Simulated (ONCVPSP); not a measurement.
**Tin: generating and testing an ONCV potential**

Do these settings give a usable potential? It is generated, then checked for transferability, scattering, ghosts and hardness.

Method: ONCVPSP 4.0.1, PBE, scalar-relativistic.

## (1) Starting point

The settings as typed:

```json
{"element": "tin (Sn, Z = 50)", "type": "optimised norm-conserving Vanderbilt (ONCV)", "frozen core": "[Kr]", "valence charge": "14", "reference configuration": "4d10 5s2 5p2", "partial waves": "5s: rc 1.75 bohr, ncon 4, nbas 9, qcut 3.5 1/bohr, 2 projectors, debl 1 Ha; 5p: rc 2.25 bohr, ncon 4, nbas 9, qcut 4.4 1/bohr, 2 projectors, debl 1.4 Ha; 4d: rc 1.15 bohr, ncon 4, nbas 8, qcut 8.6 1/bohr, 1 projector", "local potential": "polynomial inside 1.05 bohr (lpopt 4, dvloc0 0 Ha)", "core correction": "not asked for"}
```

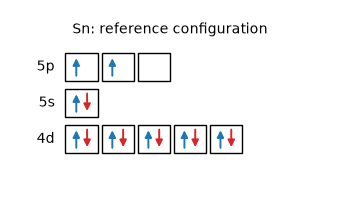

The outer shells as boxes. The arrows follow Hund's rule for the drawing; the calculation itself is spin-unpolarised.

## (2) The generation run

Sn.dat

```
# ATOM AND REFERENCE CONFIGURATION
# atsym  z   nc   nv     iexc    psfile
  Sn 50.00    8    3        4      upf
#
#   n    l    f
    1    0    2.00
    2    0    2.00
    2    1    6.00
    3    0    2.00
    3    1    6.00
    3    2   10.00
    4    0    2.00
    4    1    6.00
    4    2   10.00
    5    0    2.00
    5    1    2.00
#
# PSEUDOPOTENTIAL AND OPTIMIZATION
# lmax
    2
#
#   l,   rc,      ep,       ncon, nbas, qcut
    0    1.75    0.00    4    9    3.50
    1    2.25    0.00    4    9    4.40
    2    1.15    0.00    4    8    8.60
#
# LOCAL POTENTIAL
# lloc, lpopt,  rc(5),   dvloc0
    4    4    1.05    0.00
#
# VANDERBILT-KLEINMAN-BYLANDER PROJECTORs
# l, nproj, debl
    0    2    1.00
    1    2    1.40
    2    1    2.40
#
# MODEL CORE CHARGE
# icmod, fcfact, rcfact
    0    0.00    0.00
#
# LOG DERIVATIVE ANALYSIS
# epsh1, epsh2, depsh
   -2.00    5.00    0.02
#
# OUTPUT GRID
# rlmax, drl
    6.00    0.01
#
# TEST CONFIGURATIONS
# ncnf
    4
# nvcnf
#   n    l    f
    3
    4    2   10.00
    5    0    2.00
    5    1    1.00
#
    3
    4    2   10.00
    5    0    2.00
    5    1    0.00
#
    3
    4    2   10.00
    5    0    1.00
    5    1    0.00
#
    3
    4    2   10.00
    5    0    0.00
    5    1    0.00
#
```

Command:

```bash
oncvpsp.x < Sn.dat > Sn.out
```

Output in Sn.out (without the consistency checks and plot data):

```text
ONCVPSP  (Optimized Norm-Conservinng Vanderbilt PSeudopotential)
scalar-relativistic version 4.0.1

#   n    l    f        energy (Ha)
    1    0    2.00    -1.0662547E+03
    2    0    2.00    -1.6096598E+02
    2    1    6.00    -1.4449653E+02
    3    0    2.00    -3.1062333E+01
    3    1    6.00    -2.5680795E+01
    3    2   10.00    -1.7397997E+01
    4    0    2.00    -4.9218508E+00
    4    1    6.00    -3.2964217E+00
    4    2   10.00    -9.4956597E-01
    5    0    2.00    -3.8767815E-01
    5    1    2.00    -1.3576403E-01

Reference configufation results
  iterations    25
  all-electron total energy (Ha)   -6.17720227D+03

Begin loop to  construct optimized pseudo wave functions
and semi-local pseudopoentials for all angular momenta

   Wellstate for l =  0  n =  6
     eigenvalue =   0.6123
     asymptotic potential =   1.1123
     half-point radius =  4.1415

Calculating optimized projector #   1

 for l=   0

    Fraction of norm inside rc  0.226850
    Optimizing pswf for qcut=   3.50 a_B^-1,  ecut=   6.13 Ha
    Residual kinetic energy error=  8.54D-04 Ha

    Energy error per electron        Cutoff
         Ha          eV             Ha
         0.01000     0.27211        4.12
         0.00100     0.02721        5.99
         0.00010     0.00272       25.52
         0.00001     0.00027       75.15

Calculating optimized projector #   2

 for l=   0

    Fraction of norm inside rc  0.138967
    Optimizing pswf for qcut=   3.50 a_B^-1,  ecut=   6.13 Ha
    Residual kinetic energy error=  4.24D-03 Ha

    Energy error per electron        Cutoff
         Ha          eV             Ha
         0.01000     0.27211        4.82
         0.00100     0.02721       31.58
         0.00010     0.00272       92.97
         0.00001     0.00027      105.77

   Wellstate for l =  1  n =  6
     eigenvalue =   1.2642
     asymptotic potential =   1.7642
     half-point radius =  3.5536

Calculating optimized projector #   1

 for l=   1

    Fraction of norm inside rc  0.230063
    Optimizing pswf for qcut=   4.41 a_B^-1,  ecut=   9.71 Ha
    Residual kinetic energy error=  4.73D-06 Ha

    Energy error per electron        Cutoff
         Ha          eV             Ha
         0.01000     0.27211        1.73
         0.00100     0.02721        5.74
         0.00010     0.00272        7.71
         0.00001     0.00027        9.30

Calculating optimized projector #   2

 for l=   1

    Fraction of norm inside rc  0.274754
    Optimizing pswf for qcut=   4.41 a_B^-1,  ecut=   9.71 Ha
    Residual kinetic energy error=  3.20D-04 Ha

    Energy error per electron        Cutoff
         Ha          eV             Ha
         0.01000     0.27211        5.64
         0.00100     0.02721        7.34
         0.00010     0.00272       46.64
         0.00001     0.00027       69.11

Calculating optimized projector #   1

 for l=   2

    Fraction of norm inside rc  0.611286
    Optimizing pswf for qcut=   8.59 a_B^-1,  ecut=  36.92 Ha
    Residual kinetic energy error=  2.64D-03 Ha

    Energy error per electron        Cutoff
         Ha          eV             Ha
         0.01000     0.27211       31.90
         0.00100     0.02721       53.40
         0.00010     0.00272      161.50
         0.00001     0.00027      187.75

Construct Vanderbilt / Kleinmman-Bylander projectors

B matrix Hermiticity error, ll=   0
   1   2    6.3146E-05

  Orthonormal projector coefficients  1.3864E+01  2.9272E+00

B matrix Hermiticity error, ll=   1
   1   2    8.2923E-05

  Orthonormal projector coefficients  5.9978E+00  5.2731E-01

Pseudoatom total energy  -67.761341

Diagnostic tests using Vanderbilt-Kleinman-Bylander pseudopotentials
  1 or more projectors used as specified by nproj input data

   l    rcore       rmatch      e in        delta e   norm test  slope test

   0   1.7592318   1.8126459  -0.3876781  -0.0000002   1.0000435   1.0000291
   0   1.7592318   1.8126459   0.6123219   0.0000090   1.0001727   1.0001727

   1   2.2617170   2.3303876  -0.1357640   0.0000003   1.0000121   1.0000053
   1   2.2617170   2.3303876   1.2642360   0.0000020   1.0000593   1.0000593

   2   1.1504465   1.1853766  -0.9495660  -0.0000107   1.0000002   1.0000265

 Testing for bound ghosts
   n   l    E NL Schr. Eq   E Basis Diag.   E Cutoff

       0                       -2.407061    111.85  WARNING - GHOST(-)
   1   0       -0.387678       -0.378098    111.85

   2   1       -0.135764       -0.126023     76.83

   3   2       -0.949577       -0.945965    194.91

 Testing for highly-localized positive-energy ghosts
       l    <radius>/rc     E Basis Diag.   E Cutoff

       1        0.279945        0.734966     76.83  WARNING - GHOST(+)

Test configuration 0

   n   l     f        eae           eps        diff
   1   0  2.0000-1066.25467375
   2   0  2.0000 -160.96597558
   2   1  6.0000 -144.49652697
   3   0  2.0000  -31.06233310
   3   1  6.0000  -25.68079503
   3   2 10.0000  -17.39799707
   4   0  2.0000   -4.92185075
   4   1  6.0000   -3.29642165
   4   2 10.0000   -0.94956597   -0.94957667   -1.07D-05
   5   0  2.0000   -0.38767815   -0.38767836   -2.13D-07
   5   1  2.0000   -0.13576403   -0.13576377    2.60D-07

    Total energies and differences
      AE_ref= -6.17720227D+03  AE_tst= -6.17720227D+03  dif=  0.00D+00
      PS_ref= -6.77613409D+01  PS_tst= -6.77613409D+01  dif=  9.95D-14
      PSP excitation error= -9.95D-14

Test configuration 1

   n   l     f        eae           eps        diff
   1   0  2.0000-1066.55068153
   2   0  2.0000 -161.26053810
   2   1  6.0000 -144.79125816
   3   0  2.0000  -31.35649982
   3   1  6.0000  -25.97497354
   3   2 10.0000  -17.69213282
   4   0  2.0000   -5.21546190
   4   1  6.0000   -3.59004514
   4   2 10.0000   -1.24234697   -1.24089747    1.45D-03
   5   0  2.0000   -0.65457098   -0.65448743    8.36D-05
   5   1  1.0000   -0.37688501   -0.37686131    2.37D-05

    Total energies and differences
      AE_ref= -6.17720227D+03  AE_tst= -6.17694963D+03  dif=  2.53D-01
      PS_ref= -6.77613409D+01  PS_tst= -6.75086454D+01  dif=  2.53D-01
      PSP excitation error= -5.32D-05

Test configuration 2

   n   l     f        eae           eps        diff
   1   0  2.0000-1066.90399174
   2   0  2.0000 -161.61071842
   2   1  6.0000 -145.14177741
   3   0  2.0000  -31.70583312
   3   1  6.0000  -26.32432809
   3   2 10.0000  -18.04140377
   4   0  2.0000   -5.56333951
   4   1  6.0000   -3.93780369
   4   2 10.0000   -1.58788824   -1.58359380    4.29D-03
   5   0  2.0000   -0.95884427   -0.95835585    4.88D-04

    Total energies and differences
      AE_ref= -6.17720227D+03  AE_tst= -6.17643687D+03  dif=  7.65D-01
      PS_ref= -6.77613409D+01  PS_tst= -6.69958791D+01  dif=  7.65D-01
      PSP excitation error= -5.79D-05

Test configuration 3

   n   l     f        eae           eps        diff
   1   0  2.0000-1067.35626714
   2   0  2.0000 -162.05694049
   2   1  6.0000 -145.58836272
   3   0  2.0000  -32.15155356
   3   1  6.0000  -26.77004380
   3   2 10.0000  -18.48691268
   4   0  2.0000   -6.00630796
   4   1  6.0000   -4.38002415
   4   2 10.0000   -2.02354475   -2.01538637    8.16D-03
   5   0  1.0000   -1.32156155   -1.31931986    2.24D-03

    Total energies and differences
      AE_ref= -6.17720227D+03  AE_tst= -6.17529867D+03  dif=  1.90D+00
      PS_ref= -6.77613409D+01  PS_tst= -6.58586675D+01  dif=  1.90D+00
      PSP excitation error=  9.32D-04

Test configuration 4

psatom: WARNING lschvkbb convergence error n,l,iter=   2   1   4
ea(ii),et,emin,emax -1.470100E-01 -1.617110E-01 -1.617110E-01 -1.617110E-01
run_config: WARNING for fully non-local PS atom, stg. 1
 WARNING no output for configuration 5
```

It took 3.7 s on 1 thread of Intel Xeon Platinum 8488C, shared host.

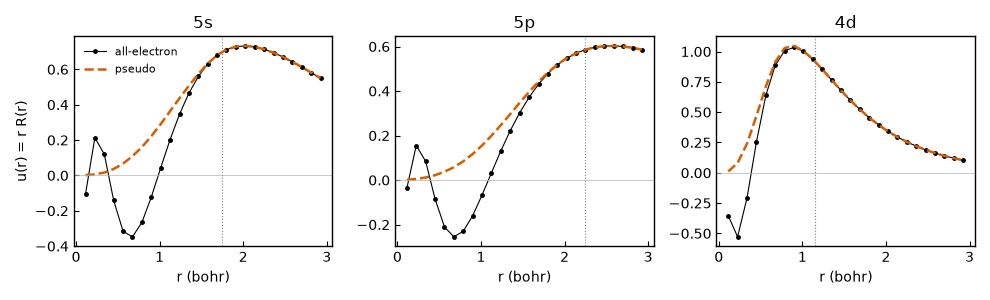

Bound waves of the atom and their pseudo partners (5s, 5p, 4d), with the matching radii dotted. The curves join 26 sampled radii, too few to resolve the innermost nodes.

## (3) The configuration tests of the same run

1 test gave no usable energy difference (4d10 5s0 5p0).

The tests as a table, with energies relative to 4d10 5s2 5p2.

```csv
valence configuration,charge,ΔE all-electron (eV),error AE − PS (meV)
4d10 5s2 5p1,+1,6.875,-1.4
4d10 5s2 5p0,+2,20.828,-1.6
4d10 5s1 5p0,+3,51.800,+25
```

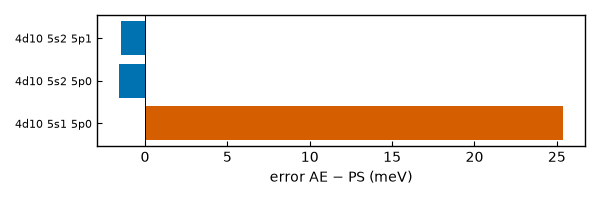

Error of the potential in each test configuration.

## (4) Logarithmic derivatives

Taken from the files of the generation run. The phase is arctan(r·R′/R) of the radial function R, unwrapped, with energies in Ha. A pole is an energy at which the radial function vanishes at the test radius. The pseudo phase is shifted by a multiple of π to meet the all-electron one at the reference energy. Levels narrower than the energy grid can be missing from the poles. The last column is the largest difference on the grid between −0.5 and +0.5 Ha.

```tsv
channel	radius (bohr)	reference (Ha)	poles AE	poles PS	window around the reference with phases within 0.05 rad (Ha)	largest difference near zero (rad)
s	1.78	-0.39	3.20	3.11	below 4.2	0.000
p	2.29	-0.14	1.63	0.72, 1.63	below 0.7	0.001
d	1.16	-0.95	2.04	2.04	the whole range	0.000
```

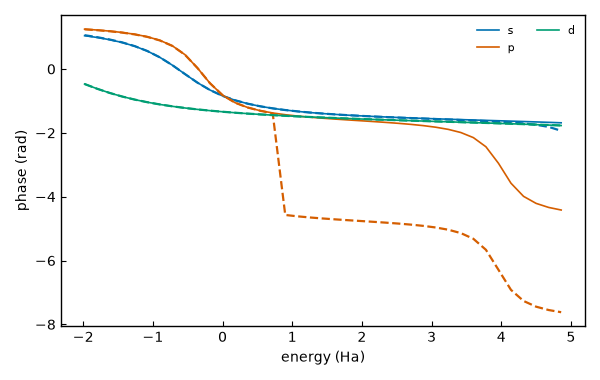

Phases by channel: all-electron solid, pseudo dashed.

## (5) Convergence and ghost test

Read off the output, the cutoffs (Ha) at which the residual kinetic energy of the hardest occupied pseudo-wave falls to 1 and 0.1 mHa per electron: 53 Ha and 162 Ha.

The program's own ghost test: GHOST(-) flagged for s at -65.5 eV; GHOST(+) flagged for p at 20.0 eV.

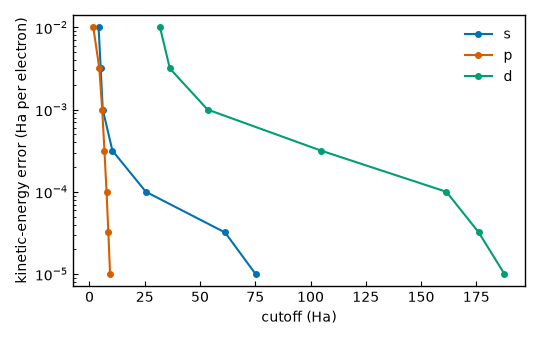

Convergence profile of the first projector's wave in each channel.

## (6) What came out

| quantity | value |
| --- | --- |
| cutoffs for 1 and 0.1 mHa per electron, occupied waves | 53 Ha and 162 Ha |
| bound ghosts | s at -65.50 eV |
| GHOST(+) flags | p at 20 eV |
| largest test error (AE − PS) | +25 meV, for 4d10 5s1 5p0 (1 test unsolved) |
| largest phase difference near zero energy, channels read | 0.001 rad |

It has a bound ghost (s), a state that the atom doesn't have, and that rules the file out. The worst unpolarised test, 4d10 5s1 5p0, is off by 25 meV on 51.8 eV; by total energies transferability rates as fair where solved. That test lies far up in energy; among those under 40 eV, nearer to bonding, the largest error is 1.6 meV. Of the tests 1 gave no usable energy difference, which is a warning in itself. It counts as hard, with 53 Ha needed at the looser tolerance. The tighter tolerance needs 162 Ha, and converged work needs a cutoff nearer that. At the looser tolerance the 4d wave is the slowest; 5s needs 6 Ha. Near zero energy the phases of the channels with partial waves agree within 0.001 rad. The pseudo curves have a pole with no partner nearby in the atom's: p at 0.72 Ha. At positive energy that is a spurious or a displaced resonance. The program also flags highly localised states, GHOST(+) (p). These are tests on the free atom; a crystal test is still owed.
